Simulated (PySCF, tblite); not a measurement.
# MnN3H6 (quintet): changes of charge

Aim: compute the changes of charge of MnN3H6 (quintet) (`[NH2][Mn]([NH2])[NH2]`).

Computed with tblite 0.8.0 and PySCF 2.14.0 and routines of our own; the level stands in each step. Atoms count from 0.

### Step 1. The starting structure

10 atoms, charge 0, multiplicity 5; geometry from: start built from the parent or by distance geometry.

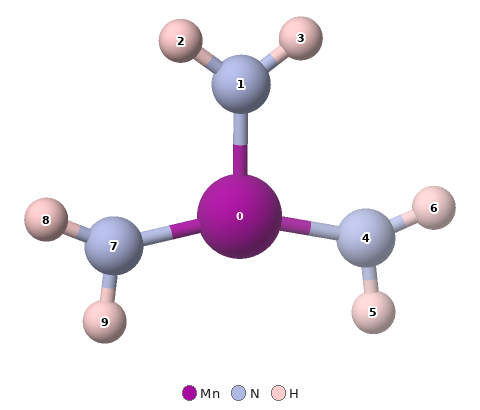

The starting geometry (manganese purple, nitrogen light blue, hydrogen pink); sticks join atoms by distance alone.

### Step 2. Relaxing the molecule with GFN2-xTB

Job settings and geometry (Å):

```
{"job": {"kind": "relax", "xc": "GFN2-xTB", "basis": "xTB"}, "charge": 0, "multiplicity": 5}
Mn    -0.329300    -0.001800    -0.003100
N      1.507300    -0.002700    -0.026800
H      2.130100    -0.849700    -0.003200
H      2.121700     0.825500    -0.027700
N     -0.682400     1.772200     0.014200
H     -1.713400     1.887600     0.004700
H     -0.285200     2.714200    -0.008600
N     -0.692300    -1.754500     0.007600
H     -0.302900    -2.703500     0.014700
H     -1.735800    -1.878100    -0.017000
```

Run with:

```bash
$ OMP_NUM_THREADS=1 python redox_run.py task.json out
```

One launch serves the whole session: the jobs run in the order shown.

The program printed:

```text
step      E/eV     max force
  0    -395.18947    1.179
  1    -395.22502    0.161
  2    -395.22602    0.100
  3    -395.22644    0.060
  4    -395.22683    0.037
  5    -395.22690    0.028
  6    -395.22704    0.023
  7    -395.22710    0.025
  8    -395.22717    0.027
  9    -395.22722    0.026
 10    -395.22727    0.018
 11    -395.22730    0.012
 12    -395.22731    0.009
```

Relaxation path:

```
step  energy from step 0 (eV)  largest force (eV/Å)
   0                   0.0000                1.1792
   1                  -0.0356                0.1609
   2                  -0.0366                0.0997
   3                  -0.0370                0.0597
   4                  -0.0374                0.0367
   5                  -0.0374                0.0283
   6                  -0.0376                0.0232
   7                  -0.0376                0.0252
   8                  -0.0377                0.0267
   9                  -0.0378                0.0262
  10                  -0.0378                0.0176
  11                  -0.0378                0.0120
  12                  -0.0378                0.0092
```

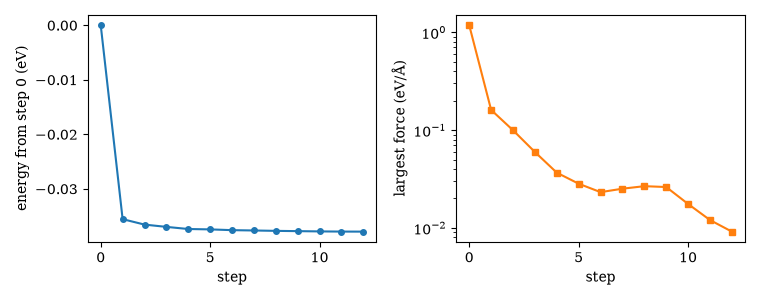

Energy and largest force along the relaxation.

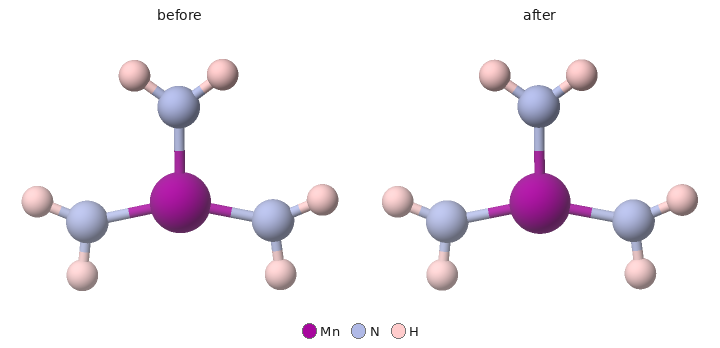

The geometry before (left) and after (right).

Distances of close pairs at the start and the end, largest changes first:

```
  bond  before (Å)  after (Å)  change (Å)
 N1–H2       1.052      1.022      -0.030
Mn0–N1       1.837      1.864      +0.027
 N7–H9       1.051      1.029      -0.022
Mn0–N7       1.790      1.804      +0.014
 N7–H8       1.026      1.012      -0.014
 N4–H6       1.023      1.012      -0.011
 N1–H3       1.031      1.022      -0.010
 N4–H5       1.037      1.029      -0.008
```

The next job starts from the end point, and lists it.

### Step 3. Infrared spectrum with GFN2-xTB

Job settings and geometry (Å):

```
{"job": {"kind": "ir", "xc": "GFN2-xTB", "basis": "xTB"}, "charge": 0, "multiplicity": 5}
Mn    -0.343609     0.003338    -0.001412
N      1.520348    -0.005644    -0.014569
H      2.117751    -0.834404    -0.011484
H      2.123756     0.818677    -0.027626
N     -0.681716     1.774146    -0.001618
H     -1.704877     1.887569     0.008538
H     -0.287580     2.706314    -0.003013
N     -0.698242    -1.765415     0.006412
H     -0.306675    -2.698816     0.013814
H     -1.721390    -1.876458    -0.014087
```

The program printed:

```text
mode    cm-1     km/mol
  1     132.7      0.23
  2     143.8     10.10
  3     150.0      1.31
  4     165.7      4.11
  5     220.8    118.14
  6     350.4     45.23
  7     358.7      0.02
  8     418.0      1.56
  9     447.2     29.11
 10     484.7      2.85
 11     497.2    561.25
 12     518.0      0.31
 13     525.9    108.76
 14     569.6     34.67
 15     648.4    194.34
 16    1460.0     11.70
 17    1508.3      3.87
 18    1515.8      6.74
 19    3194.6     84.57
 20    3204.7     11.65
 21    3303.5      0.39
 22    3324.6      0.42
 23    3444.7      0.09
 24    3449.4      1.70
ZPE 179.660  H(298)-E 204.263  G(298)-E 95.367 kJ/mol  S 365.24 J/(mol K)
```

Which atoms move in the most intense modes:

```
cm⁻¹  km/mol                               atoms
 221   118.1                    H9 43 %, H5 40 %
 350    45.2  H5 20 %, H9 20 %, N4 14 %, N7 13 %
 447    29.1  N1 23 %, H9 17 %, H5 17 %, N7 12 %
 497   561.2  H8 28 %, H6 20 %, H2 13 %, H3 12 %
 526   108.8          N1 38 %, Mn0 27 %, N4 11 %
 570    34.7  N7 32 %, N4 32 %, H8 12 %, H6 12 %
 648   194.3          Mn0 30 %, N4 18 %, N7 18 %
3195    84.6                    H5 56 %, H9 38 %
```

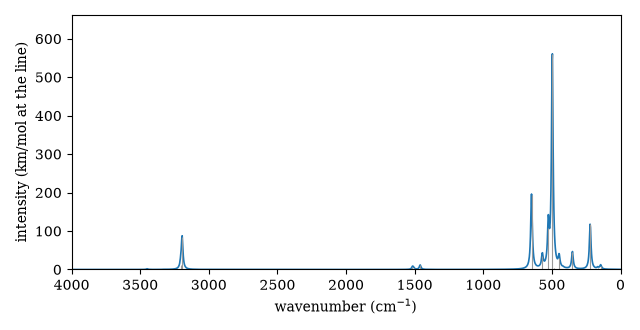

The infrared spectrum from these modes, unscaled. Lines are broadened to a width of 14 cm⁻¹ (Lorentzian).

### Step 4. Optimising the geometry at BP86-D3(BJ)/ma-def2-SVP

The job, as its differences from that of step 3:

```diff
@@ -1,2 +1,2 @@
-{"job": {"kind": "ir", "xc": "GFN2-xTB", "basis": "xTB"}, "charge": 0, "multiplicity": 5}
+{"job": {"xc": "BP86", "basis": "ma-def2-SVP", "d3": "d3bj", "grid": 1, "kind": "geom"}, "charge": 0, "multiplicity": 5}
 Mn    -0.343609     0.003338    -0.001412
```

The program printed:

```text
step   0  E = -1318.80056031  max force = 0.051360
step   1  E = -1318.81215475  max force = 0.008389
step   2  E = -1318.81322487  max force = 0.004899
step   3  E = -1318.81725870  max force = 0.019803
step   4  E = -1318.82036660  max force = 0.018377
step   5  E = -1318.83126283  max force = 0.014835
step   6  E = -1318.83249571  max force = 0.006902
step   7  E = -1318.83339696  max force = 0.003338
step   8  E = -1318.83356507  max force = 0.000958
step   9  E = -1318.83366553  max force = 0.001305
step  10  E = -1318.83369804  max force = 0.001088
step  11  E = -1318.83371891  max force = 0.000558
step  12  E = -1318.83373917  max force = 0.000632
step  13  E = -1318.83377724  max force = 0.001380
step  14  E = -1318.83388910  max force = 0.002265
step  15  E = -1318.83360406  max force = 0.005622
step  16  E = -1318.83403371  max force = 0.003738
step  17  E = -1318.83415357  max force = 0.003195
step  18  E = -1318.83431282  max force = 0.001823
step  19  E = -1318.83439322  max force = 0.001492
step  20  E = -1318.83444529  max force = 0.001011
step  21  E = -1318.83448797  max force = 0.000748
step  22  E = -1318.83450538  max force = 0.000759
step  23  E = -1318.83451123  max force = 0.000458
step  24  E = -1318.83451526  max force = 0.000566
step  25  E = -1318.83451135  max force = 0.000791
step  26  E = -1318.83451254  max force = 0.000874
step  27  E = -1318.83451486  max force = 0.000396
optimisation converged
```

It took 6.6 min on 1 thread of Arm Neoverse V1, shared host; peak memory 0.45 GiB.

Step by step: (the energy doesn't fall at every step)

```
step  energy from step 0 (eV)  largest force component (eV/Å)
   0                   0.0000                          2.6410
   1                  -0.3155                          0.4314
   2                  -0.3446                          0.2519
   3                  -0.4544                          1.0183
   4                  -0.5390                          0.9450
   5                  -0.8355                          0.7628
   6                  -0.8690                          0.3549
   7                  -0.8935                          0.1716
   8                  -0.8981                          0.0493
   9                  -0.9008                          0.0671
  10                  -0.9017                          0.0559
  11                  -0.9023                          0.0287
  12                  -0.9028                          0.0325
  13                  -0.9039                          0.0710
  14                  -0.9069                          0.1165
  15                  -0.8992                          0.2891
  16                  -0.9109                          0.1922
  17                  -0.9141                          0.1643
  18                  -0.9185                          0.0937
  19                  -0.9206                          0.0767
  20                  -0.9221                          0.0520
  21                  -0.9232                          0.0385
  22                  -0.9237                          0.0390
  23                  -0.9239                          0.0236
  24                  -0.9240                          0.0291
  25                  -0.9239                          0.0407
  26                  -0.9239                          0.0449
  27                  -0.9240                          0.0204
```

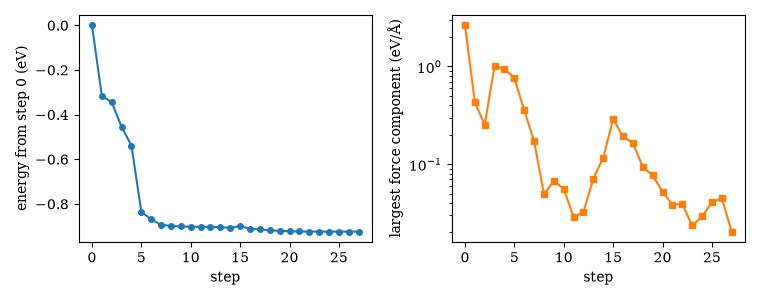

Energy and force, step by step.

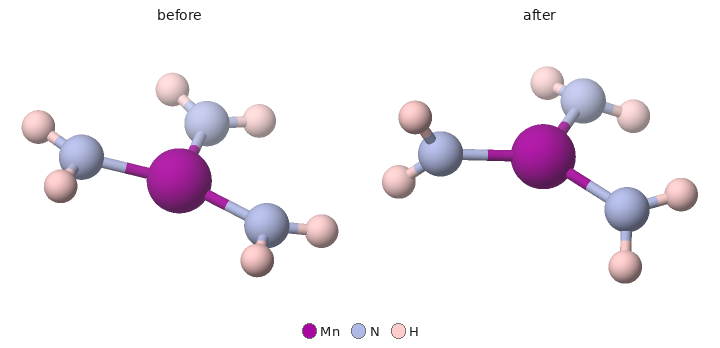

The geometry before (left) and after (right).

Close pairs (by a distance rule), those that changed most:

```
  bond  before (Å)  after (Å)  change (Å)
Mn0–N4       1.803      1.871      +0.068
Mn0–N7       1.804      1.869      +0.065
 N4–H6       1.012      1.030      +0.018
 N7–H8       1.012      1.029      +0.017
Mn0–N1       1.864      1.855      -0.009
 N1–H3       1.022      1.029      +0.007
 N1–H2       1.022      1.028      +0.007
 N4–H5       1.029      1.030      +0.001
```

The next job starts from the end point, and lists it.

```
                         at the end point                value
  point group (found at 0.08 Å tolerance)                   C1
rotational constants (GHz, main isotopes)  6.929, 4.424, 2.765
                        dipole moment (D)                 1.41
                                     ⟨S²⟩                6.053
```

### Step 5. Single point (MnN₃H₆ (quintet)): PBE0-D3(BJ)/ma-def2-SVP

Geometry: BP86-D3(BJ)/ma-def2-SVP.

Job settings and geometry (Å):

```
{"job": {"kind": "sp", "xc": "PBE0", "basis": "ma-def2-SVP", "d3": "d3bj", "grid": 2}, "charge": 0, "multiplicity": 5}
Mn    -0.202125     0.098902     0.134330
N      1.637037    -0.130918     0.207196
H      2.055158    -1.034567    -0.049920
H      2.228746     0.629789    -0.153645
N     -0.949606     1.806406    -0.029078
H     -1.225405     2.409849     0.758972
H     -1.027233     2.367718    -0.888814
N     -0.803356    -1.670314     0.130165
H     -0.221892    -2.467422     0.422760
H     -1.474814    -2.000821    -0.577014
```

The program printed:

```text
coarse grid: 37648 points
cycle   1  E = -1309.2509704784  dE =  7.489e+00  |g| = 2.866e+00  |ddm| = 2.729e+01
cycle   2  E = -1280.4834917545  dE =  2.877e+01  |g| = 6.761e+00  |ddm| = 3.739e+01
cycle   3  E = -1304.3493595022  dE = -2.387e+01  |g| = 4.536e+00  |ddm| = 2.613e+01
cycle   4  E = -1307.9274863434  dE = -3.578e+00  |g| = 4.337e+00  |ddm| = 3.815e+00
cycle   5  E = -1308.5428881922  dE = -6.154e-01  |g| = 4.267e+00  |ddm| = 2.159e+00
cycle   6  E = -1308.3690183736  dE =  1.739e-01  |g| = 4.290e+00  |ddm| = 1.017e+00
cycle   7  E = -1308.3601307781  dE =  8.888e-03  |g| = 4.291e+00  |ddm| = 2.528e-02
cycle   8  E = -1308.4195479738  dE = -5.942e-02  |g| = 4.284e+00  |ddm| = 4.630e-01
cycle   9  E = -1308.4007095583  dE =  1.884e-02  |g| = 4.286e+00  |ddm| = 1.953e-01
cycle  10  E = -1254.9421780014  dE =  5.346e+01  |g| = 6.873e+00  |ddm| = 3.009e+01
cycle  11  E = -1312.7843548236  dE = -5.784e+01  |g| = 3.491e+00  |ddm| = 3.046e+01
cycle  12  E = -1314.8987401833  dE = -2.114e+00  |g| = 2.842e+00  |ddm| = 1.052e+00
cycle  13  E = -1317.2822822730  dE = -2.384e+00  |g| = 1.360e+00  |ddm| = 1.271e+00
cycle  14  E = -1317.8035474526  dE = -5.213e-01  |g| = 8.763e-01  |ddm| = 2.214e+00
cycle  15  E = -1318.1704360000  dE = -3.669e-01  |g| = 3.060e-01  |ddm| = 1.273e+00
cycle  16  E = -1318.2020116147  dE = -3.158e-02  |g| = 2.023e-01  |ddm| = 2.764e-01
cycle  17  E = -1318.2131557792  dE = -1.114e-02  |g| = 1.464e-01  |ddm| = 1.245e-01
cycle  18  E = -1318.2256627495  dE = -1.251e-02  |g| = 5.871e-02  |ddm| = 2.972e-01
cycle  19  E = -1318.2278598722  dE = -2.197e-03  |g| = 3.831e-02  |ddm| = 1.024e-01
cycle  20  E = -1318.2286478937  dE = -7.880e-04  |g| = 1.173e-02  |ddm| = 3.298e-02
cycle  21  E = -1318.2290394577  dE = -3.916e-04  |g| = 5.752e-03  |ddm| = 4.418e-02
cycle  22  E = -1318.2291429568  dE = -1.035e-04  |g| = 3.188e-03  |ddm| = 3.318e-02
cycle  23  E = -1318.2291531203  dE = -1.016e-05  |g| = 6.681e-04  |ddm| = 7.586e-03
cycle  24  E = -1318.2291546583  dE = -1.538e-06  |g| = 3.058e-04  |ddm| = 3.496e-03
final grid: 78464 points
cycle  25  E = -1318.2291359347  dE = -1.904e-07  |g| = 5.201e-04  |ddm| = 2.000e-03
cycle  26  E = -1318.2291353730  dE =  5.617e-07  |g| = 1.320e-03  |ddm| = 2.029e-03
cycle  27  E = -1318.2291361594  dE = -7.865e-07  |g| = 1.390e-04  |ddm| = 1.501e-03
cycle  28  E = -1318.2291361888  dE = -2.939e-08  |g| = 1.020e-04  |ddm| = 3.058e-04
cycle  29  E = -1318.2291362298  dE = -4.098e-08  |g| = 6.472e-05  |ddm| = 6.369e-04
cycle  30  E = -1318.2291362384  dE = -8.631e-09  |g| = 2.251e-05  |ddm| = 3.356e-04
converged SCF energy = -1318.2291362384
```

It took 80 s on 1 thread of Arm Neoverse V1, shared host; peak memory 0.57 GiB.

### Step 6. Single point (MnN3H6− (quartet)): PBE0-D3(BJ)/ma-def2-SVP

Geometry: BP86-D3(BJ)/ma-def2-SVP, that of another charge or spin state.

The job, as its differences from that of step 5:

```diff
@@ -1,2 +1,2 @@
-{"job": {"kind": "sp", "xc": "PBE0", "basis": "ma-def2-SVP", "d3": "d3bj", "grid": 2}, "charge": 0, "multiplicity": 5}
+{"job": {"kind": "sp", "xc": "PBE0", "basis": "ma-def2-SVP", "d3": "d3bj", "grid": 2}, "charge": -1, "multiplicity": 4}
 Mn    -0.202125     0.098902     0.134330
```

The program printed:

```text
coarse grid: 37648 points
cycle   1  E = -1309.3861156212  dE =  7.354e+00  |g| = 2.870e+00  |ddm| = 2.732e+01
cycle   2  E = -1279.1173452913  dE =  3.027e+01  |g| = 7.042e+00  |ddm| = 3.760e+01
cycle   3  E = -1303.8988370983  dE = -2.478e+01  |g| = 4.552e+00  |ddm| = 2.583e+01
cycle   4  E = -1308.2216423858  dE = -4.323e+00  |g| = 4.308e+00  |ddm| = 4.238e+00
cycle   5  E = -1308.4329308868  dE = -2.113e-01  |g| = 4.266e+00  |ddm| = 1.947e+00
cycle   6  E = -1308.2790594658  dE =  1.539e-01  |g| = 4.282e+00  |ddm| = 1.391e+00
cycle   7  E = -1308.2635611440  dE =  1.550e-02  |g| = 4.283e+00  |ddm| = 5.541e-02
cycle   8  E = -1307.9022275395  dE =  3.613e-01  |g| = 4.317e+00  |ddm| = 8.427e-01
cycle   9  E = -1308.2323574806  dE = -3.301e-01  |g| = 4.292e+00  |ddm| = 8.517e-01
cycle  10  E = -1255.8401877960  dE =  5.239e+01  |g| = 6.657e+00  |ddm| = 4.983e+01
cycle  11  E = -1311.8891411066  dE = -5.605e+01  |g| = 3.704e+00  |ddm| = 5.022e+01
...
cycle  52  E = -1318.2311858087  dE = -1.322e-04  |g| = 6.108e-03  |ddm| = 1.616e-01
cycle  53  E = -1318.2312569242  dE = -7.112e-05  |g| = 9.632e-04  |ddm| = 1.520e-01
cycle  54  E = -1318.2312638219  dE = -6.898e-06  |g| = 1.578e-03  |ddm| = 5.911e-02
cycle  55  E = -1318.2312683728  dE = -4.551e-06  |g| = 5.309e-04  |ddm| = 4.603e-02
cycle  56  E = -1318.2312693510  dE = -9.782e-07  |g| = 5.283e-04  |ddm| = 2.153e-02
cycle  57  E = -1318.2312696374  dE = -2.864e-07  |g| = 5.357e-04  |ddm| = 8.488e-03
cycle  58  E = -1318.2312699747  dE = -3.373e-07  |g| = 1.124e-04  |ddm| = 8.616e-03
cycle  59  E = -1318.2312700203  dE = -4.563e-08  |g| = 6.511e-05  |ddm| = 2.219e-03
cycle  60  E = -1318.2312700348  dE = -1.454e-08  |g| = 3.427e-05  |ddm| = 1.242e-03
cycle  61  E = -1318.2312700397  dE = -4.828e-09  |g| = 2.077e-05  |ddm| = 9.859e-04
converged SCF energy = -1318.2312700397
```

Run time: 2.2 min. Hardware: 1 thread of Arm Neoverse V1, shared host; peak memory 0.57 GiB.

### Step 7. Relaxing the molecule with GFN2-xTB

This step treats MnN3H6− (quartet).

Job settings and geometry (Å):

```
{"job": {"kind": "relax", "xc": "GFN2-xTB", "basis": "xTB"}, "charge": -1, "multiplicity": 4}
Mn    -0.185900     0.092800     0.129000
N      1.626300    -0.122300     0.184200
H      2.072600    -1.042200    -0.046700
H      2.226300     0.644400    -0.174200
N     -0.952800     1.802600    -0.017700
H     -1.236400     2.408100     0.750200
H     -1.026800     2.373500    -0.899800
N     -0.791900    -1.661300     0.135200
H     -0.212900    -2.474300     0.421500
H     -1.484200    -2.003500    -0.571700
```

The program printed:

```text
step      E/eV     max force
  0    -400.47572    1.619
  1    -400.57258    1.043
  2    -400.61319    0.569
  3    -400.64908    0.473
  4    -400.67309    0.593
  5    -400.68956    0.566
  6    -400.70455    0.361
  7    -400.71519    0.305
  8    -400.72345    0.256
  9    -400.73023    0.300
 10    -400.73654    0.256
 11    -400.74067    0.145
 12    -400.74318    0.111
 13    -400.74534    0.127
 14    -400.74791    0.182
 15    -400.75073    0.184
 16    -400.75341    0.164
 17    -400.75630    0.174
 18    -400.76018    0.184
 19    -400.76480    0.167
 20    -400.76784    0.129
 21    -400.76890    0.128
 22    -400.76938    0.158
 23    -400.77014    0.076
 24    -400.77075    0.068
 25    -400.77141    0.099
 26    -400.77232    0.111
 27    -400.77370    0.136
 28    -400.77535    0.140
 29    -400.77666    0.119
 30    -400.77748    0.118
 31    -400.77832    0.137
 32    -400.77982    0.171
 33    -400.78190    0.187
 34    -400.78388    0.132
 35    -400.78501    0.243
 36    -400.78617    0.088
 37    -400.78715    0.083
 38    -400.78883    0.144
 39    -400.78992    0.108
 40    -400.79135    0.075
 41    -400.79247    0.065
 42    -400.79278    0.154
 43    -400.79375    0.164
 44    -400.79409    0.113
 45    -400.79482    0.042
 46    -400.79547    0.050
 47    -400.79645    0.072
 48    -400.79698    0.062
 49    -400.79719    0.032
 50    -400.79725    0.027
 51    -400.79731    0.025
 52    -400.79743    0.042
 53    -400.79761    0.054
 54    -400.79773    0.037
 55    -400.79779    0.019
 56    -400.79784    0.019
 57    -400.79790    0.032
 58    -400.79798    0.042
 59    -400.79809    0.040
 60    -400.79822    0.024
 61    -400.79834    0.024
 62    -400.79843    0.021
 63    -400.79849    0.022
 64    -400.79853    0.014
 65    -400.79856    0.015
 66    -400.79860    0.021
 67    -400.79867    0.025
 68    -400.79878    0.030
 69    -400.79896    0.026
 70    -400.79923    0.058
 71    -400.79944    0.059
 72    -400.79981    0.117
 73    -400.80017    0.070
 74    -400.80062    0.048
 75    -400.80059    0.108
 76    -400.80086    0.029
 77    -400.80092    0.026
 78    -400.80109    0.036
 79    -400.80131    0.060
 80    -400.80160    0.059
 81    -400.80185    0.108
 82    -400.80220    0.107
 83    -400.80280    0.105
 84    -400.80449    0.210
 85    -400.80535    0.116
 86    -400.80663    0.095
 87    -400.80728    0.226
 88    -400.80786    0.079
 89    -400.80870    0.058
 90    -400.80939    0.159
 91    -400.81004    0.108
 92    -400.81126    0.101
 93    -400.81187    0.093
 94    -400.80926    0.439
 95    -400.81224    0.074
 96    -400.81238    0.064
 97    -400.81275    0.048
 98    -400.81286    0.086
 99    -400.81304    0.034
100    -400.81325    0.039
101    -400.81347    0.027
102    -400.81351    0.055
103    -400.81365    0.041
104    -400.81372    0.029
105    -400.81390    0.045
106    -400.81412    0.061
107    -400.81488    0.073
108    -400.81568    0.125
109    -400.81593    0.270
110    -400.81690    0.107
111    -400.81666    0.188
112    -400.81737    0.067
113    -400.81765    0.082
114    -400.81798    0.047
115    -400.81839    0.064
116    -400.81858    0.072
117    -400.81880    0.046
118    -400.81900    0.049
119    -400.81921    0.047
120    -400.81942    0.046
121    -400.81953    0.022
122    -400.81956    0.016
123    -400.81958    0.012
124    -400.81960    0.014
125    -400.81963    0.012
126    -400.81966    0.017
127    -400.81971    0.021
128    -400.81975    0.021
129    -400.81978    0.017
130    -400.81981    0.019
131    -400.81984    0.019
132    -400.81988    0.024
133    -400.81993    0.023
134    -400.81996    0.011
135    -400.81998    0.009
```

Relaxation path: (not every step is listed)

```
step  energy from step 0 (eV)  largest force (eV/Å)
   0                   0.0000                1.6195
   1                  -0.0969                1.0429
   2                  -0.1375                0.5693
   3                  -0.1734                0.4727
   4                  -0.1974                0.5931
   5                  -0.2138                0.5662
   6                  -0.2288                0.3611
   7                  -0.2395                0.3054
   8                  -0.2477                0.2563
  20                  -0.2921                0.1289
  32                  -0.3041                0.1715
  44                  -0.3184                0.1126
  56                  -0.3221                0.0195
  68                  -0.3231                0.0298
  80                  -0.3259                0.0586
  92                  -0.3355                0.1009
 104                  -0.3380                0.0290
 116                  -0.3429                0.0717
 128                  -0.3440                0.0214
 130                  -0.3441                0.0187
 131                  -0.3441                0.0193
 132                  -0.3442                0.0244
 133                  -0.3442                0.0228
 134                  -0.3442                0.0112
 135                  -0.3443                0.0093
```

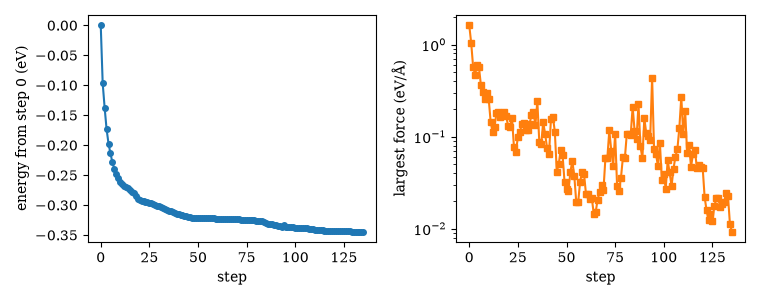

Energy and force, step by step.

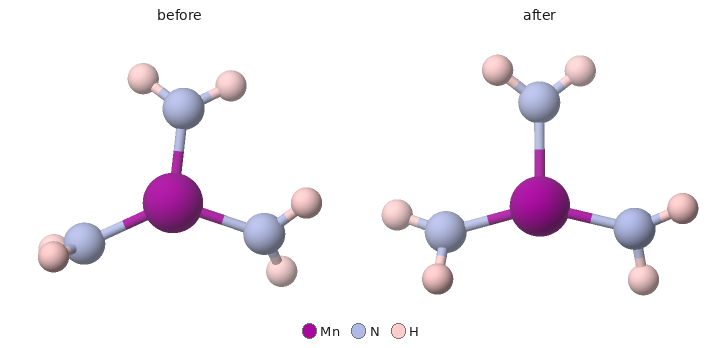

Before and after, at one scale.

Close pairs (by a distance rule), those that changed most:

```
  bond  before (Å)  after (Å)  change (Å)
Mn0–N1       1.826      2.008      +0.182
 N4–H6       1.053      1.019      -0.034
Mn0–N7       1.856      1.883      +0.027
 N1–H2       1.048      1.021      -0.027
 N7–H8       1.038      1.019      -0.020
 N4–H5       1.018      1.036      +0.017
 N1–H3       1.037      1.021      -0.016
 N7–H9       1.047      1.035      -0.011
```

The final coordinates are the input of the step that follows.

(Part 1 of 3 ends here.)
